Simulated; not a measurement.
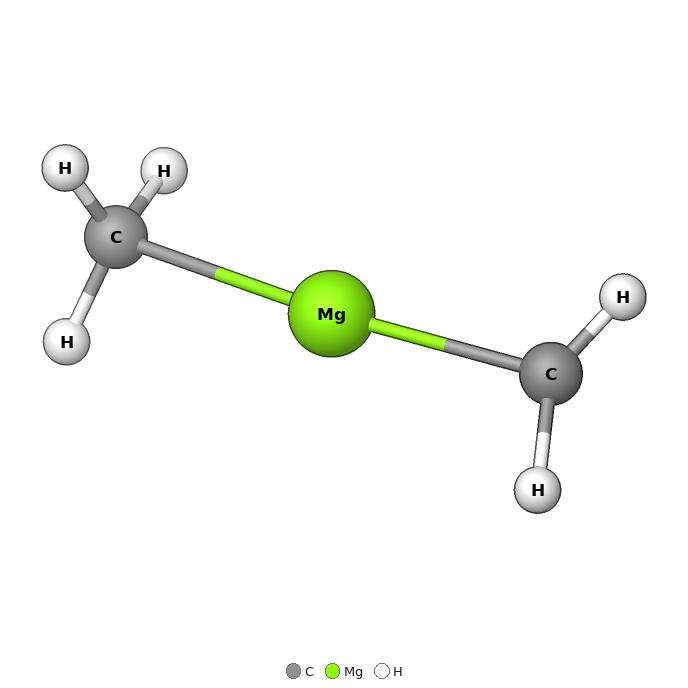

State: charge −1, singlet. Geometry: atoms displaced at random (about 0.12 Å) from a stationary point of PBE0-D4. Method: RKS r2SCAN-D4/def2-TZVPPD.

Q: Give the dispersion correction at this level.

A: −2.8 kJ/mol.

Timing: the r2SCAN-D4/def2-TZVPPD run behind this (8 atoms in its input) took 5.5 s of wall time on 2 threads of Arm Neoverse V1. The host was shared, so the time is rough. The program was a development build.
